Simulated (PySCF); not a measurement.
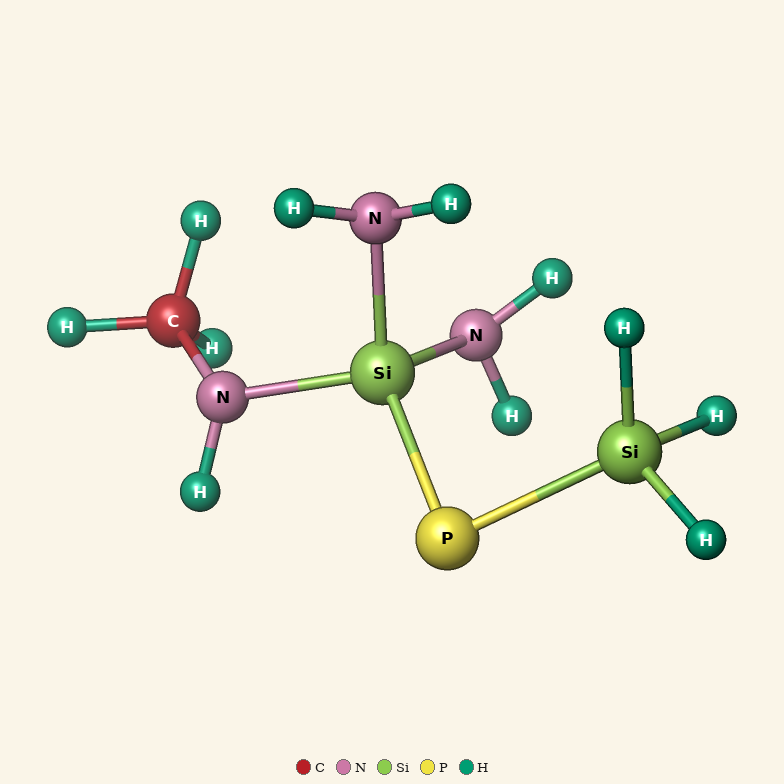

State: charge −1, singlet. The computed structure is the end point of a GFN2-xTB optimisation. No frequency run is at hand to confirm it as a minimum. Method: PBE0/def2-SVPD, gas phase (PySCF 2.14.0).

Computed properties:

The species is CH11N3PSi2(-) (`CN[Si](N)(N)[P-][SiH3]`).
- HOMO energy (Kohn–Sham orbital): −0.63 eV
- mean static polarisability: 136.8 bohr³

The geometry is semi-empirical. Around P, Si such bond lengths and angles can be off by a tenth of an ångström or more and by several degrees, and values that hang on the shape move with them.

The TDDFT PBE0/def2-SVPD run behind this (18 atoms in its input) took 1.9 min (wall time) on one thread of Intel Xeon at 2.5 GHz, with a peak memory of 0.96 GiB. The host was shared with other jobs.
